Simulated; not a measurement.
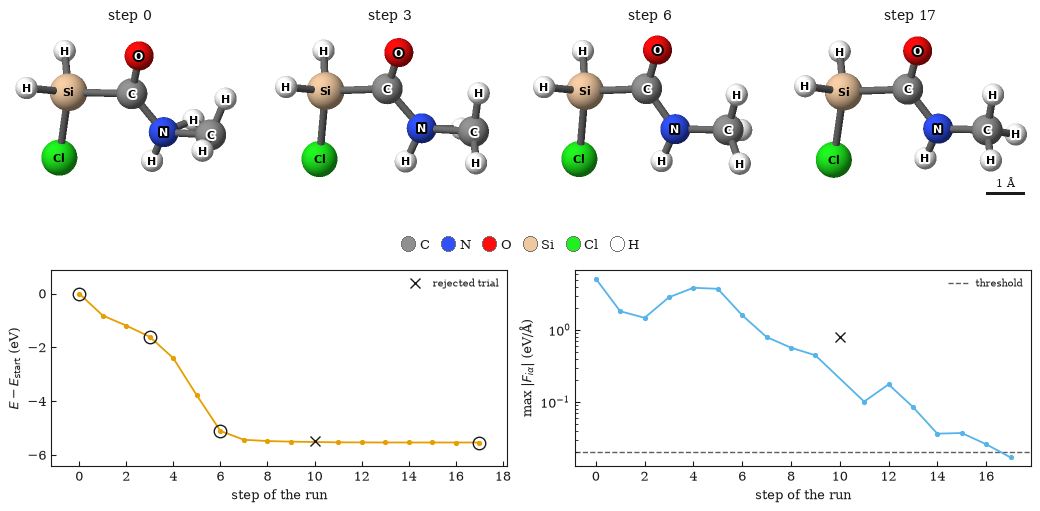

Frames of a relaxation of C2H6ClNOSi, marked on the history of the run. A ball-and-stick model, seen at a tilt.

The run was meant to prepare an end point of a later path (hydrogen shift) calculation, from a guessed geometry; whether the relaxed structure still is that end point isn't judged here.

The calculation used RKS PBE0-D4/def2-SVP.

The input:
```yaml
crystal:
  periodic: [false, false, false]
  atoms:
    - { symbol: C, position_ang: [-1.5288, -1.2766, 0.625] }
    - { symbol: "N", position_ang: [-0.5072, -0.6046, -0.1141] }
    - { symbol: C, position_ang: [0.2503, 0.3781, 0.4557] }
    - { symbol: O, position_ang: [0.2636, 0.7458, 1.6342] }
    - { symbol: Si, position_ang: [1.6176, 1.2611, -0.5982] }
    - { symbol: Cl, position_ang: [1.4417, 0.6433, -2.5356] }
    - { symbol: H, position_ang: [-0.22824, -1.53075, 0.26804] }
    - { symbol: H, position_ang: [-1.2553, -1.37, 1.6508] }
    - { symbol: H, position_ang: [-2.4515, -0.5656, 0.6087] }
    - { symbol: H, position_ang: [-0.4304, -0.7637, -1.0898] }
    - { symbol: H, position_ang: [1.4263, 2.7473, -0.5996] }
    - { symbol: H, position_ang: [3.0248, 0.9379, -0.147] }
basis:
  gaussian: { orbitals: def2-SVP }
hamiltonian:
  xc: pbe0
  dispersion: d4
relax:
  f_tol: 0.02
  max_steps: 50
output:
  orbitals: {}
```

Launched with:
```bash
dft run input.yaml --threads 2 --pin off --max-ram 3072MiB --backend cpu --events-out ev --progress --plain --runs-dir out
```

Describe the path.

Over 16 accepted moves (17 points after the start) the energy falls by 5.535 eV. The largest force component goes from 5.2 to 0.017 eV/Å. The line search rejected the trial step at point 10 of the run, counted from 0. The largest move after the best rigid fit is that of H7, 1.26 Å. By element the largest moves are H 1.26 Å, O 0.23 Å, C 0.20 Å, N 0.18 Å, Cl 0.16 Å, Si 0.14 Å. Some distances before and after: N2–H7 1.040 → 2.110 Å, C1–H7 1.372 → 1.102 Å, C1–H9 1.165 → 1.102 Å, Si5–Cl6 2.041 → 2.088 Å. Bonds break: N2–H7 (1.04 → 2.11 Å). Among the angles between lasting bonds that change: N2–C1–H7 43.5° → 111.5°, H7–C1–H9 149.3° → 108.6°, H7–C1–H8 89.5° → 108.8°. From step 0 to 3: H9 moves most (0.58 Å), energy −1.608 eV. From step 3 to 6: H7 moves most (0.54 Å), energy −3.498 eV. From step 6 to 17: H7 moves most (0.50 Å), energy −0.430 eV.

```json
{"step": "0", "E − E(0), eV": "0.0000", "largest force component, eV/Å": "5.1523", "note": ""}
{"step": "1", "E − E(0), eV": "-0.8167", "largest force component, eV/Å": "1.8215", "note": ""}
{"step": "2", "E − E(0), eV": "-1.1893", "largest force component, eV/Å": "1.4742", "note": ""}
{"step": "3", "E − E(0), eV": "-1.6075", "largest force component, eV/Å": "2.8454", "note": ""}
{"step": "4", "E − E(0), eV": "-2.4031", "largest force component, eV/Å": "3.8521", "note": ""}
{"step": "5", "E − E(0), eV": "-3.7863", "largest force component, eV/Å": "3.7294", "note": ""}
{"step": "6", "E − E(0), eV": "-5.1058", "largest force component, eV/Å": "1.6013", "note": ""}
{"step": "7", "E − E(0), eV": "-5.4349", "largest force component, eV/Å": "0.7995", "note": ""}
{"step": "8", "E − E(0), eV": "-5.4806", "largest force component, eV/Å": "0.5677", "note": ""}
{"step": "9", "E − E(0), eV": "-5.5038", "largest force component, eV/Å": "0.4454", "note": ""}
{"step": "10", "E − E(0), eV": "-5.4844", "largest force component, eV/Å": "0.8035", "note": "rejected"}
{"step": "11", "E − E(0), eV": "-5.5293", "largest force component, eV/Å": "0.1013", "note": ""}
{"step": "12", "E − E(0), eV": "-5.5324", "largest force component, eV/Å": "0.1758", "note": ""}
{"step": "13", "E − E(0), eV": "-5.5346", "largest force component, eV/Å": "0.0853", "note": ""}
{"step": "14", "E − E(0), eV": "-5.5352", "largest force component, eV/Å": "0.0363", "note": ""}
{"step": "15", "E − E(0), eV": "-5.5354", "largest force component, eV/Å": "0.0371", "note": ""}
{"step": "16", "E − E(0), eV": "-5.5354", "largest force component, eV/Å": "0.0259", "note": ""}
{"step": "17", "E − E(0), eV": "-5.5355", "largest force component, eV/Å": "0.0170", "note": ""}
```

Cost: the PBE0-D4/def2-SVP relaxation behind this (12 atoms in its input) took 65 s on 2 threads of Intel Xeon at 2.6 GHz (Ice Lake), with a peak memory of 0.33 GiB. The host was shared, so the time is rough. The program was a development build.
